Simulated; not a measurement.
## 1T-GeBr2 under 1T-SnO2, AB: dipole of the cell against applied field, fitted and tested on a withheld row

System: 1T-GeBr2 under 1T-SnO2, AB, 2 Br, 1 Ge, 2 O and 1 Sn in the cell. Cell as run: a = 3.439, b = 3.439, c = 26.468 Å, angles 90.0, 90.0, 120.0°, 6 atoms. From the study “Stack of 1T-GeBr2 under 1T-SnO2, shifted by a third of the diagonal in a perpendicular field”.

Method: plane-wave DFT, PBE-D3(BJ), built-in PAW; response to a field along the normal, atoms held. The program's warnings: vacuum below Fermi and xc potential rough in thin density. Semilocal functionals give gaps that are too small, and excitons are not included. Spin-orbit coupling is left out, which matters for the bands of elements this heavy.

The table, with one value held back:

| applied field (V/Å) | dipole of the cell (e·Å) |
| --- | --- |
| -0.3 | -0.2036 |
| -0.1 | ? |
| 0 | -0.0405 |
| 0.1 | 0.0133 |
| 0.5 | 0.2256 |

**Question.** Choose a law, fit it, and give the withheld dipole of the cell (applied field = -0.1 V/Å).

**Law.** In a weak field the induced dipole is proportional to the field, so the points should lie on a straight line whose intercept is the permanent dipole. In symbols, p = c0 + c1 F, with dipole of the cell in e·Å.

**Fit.** Least squares on 4 rows: the means are 0.075 for F and -0.0013 for the value; the sums about the means are Sxx = 0.3275 and Sxy = 0.1756. So c1 = Sxy/Sxx = 0.536183 and c0 = -0.0013 − c1 × 0.075 = -0.041514.

| applied field (V/Å) | computed | fit | computed − fit |
| --- | --- | --- | --- |
| -0.3 | -0.2036 | -0.20237 | -0.00123 |
| 0 | -0.0405 | -0.04151 | 0.00101 |
| 0.1 | 0.0133 | 0.01210 | 0.00120 |
| 0.5 | 0.2256 | 0.22658 | -0.00098 |

The slope, 0.536 e Å²/V, is the response of the cell; times 14.40 eV Å it is a polarisability volume α of 7.72 Å³. Over the cell's area of 10.24 Å², 4πα/A = 9.47 Å, which in a slab model is d (1 − 1/ε).

**Prediction.** At applied field = -0.1 V/Å the law predicts -0.09513 e·Å. The computed value is -0.0946 e·Å, 0.00053 above the prediction (0.6 % of it). The row lies between fitted rows, so this is an interpolation. The miss is smaller than the rms residual of the fit, 0.00111.

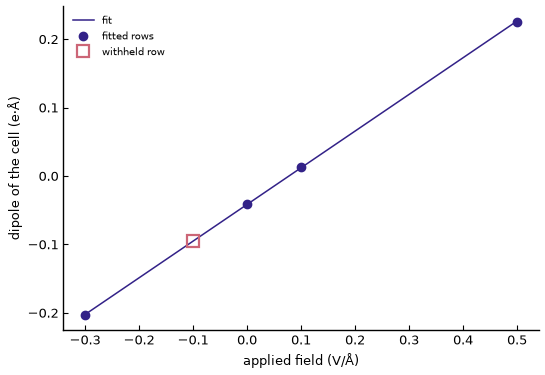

The rows, the fitted law and the withheld row.

Wall times in the study that this comes from, which may hold more runs than are used here (PBE-D3(BJ), SnGeBr2O2, 6 atoms, k-mesh 18×18×1, cutoff 420 eV), all on 4 threads of Arm Neoverse V1, shared host:

| run | runs | wall time |
| --- | --- | --- |
| SCF, bands and DOS | 2 | 29 to 31 s each |
| SCF and bands | 3 | 21 to 24 s each |

[Hosts, paths, dates, database ids (printed as entryN), source tags and the programs' standing remarks are cut or masked in the printed files.]

[Maps of the electrostatic potential energy from the program leave out the sawtooth potential of an applied field or a dipole correction, so their vacuum need not be flat; planar profiles and work functions include it.]
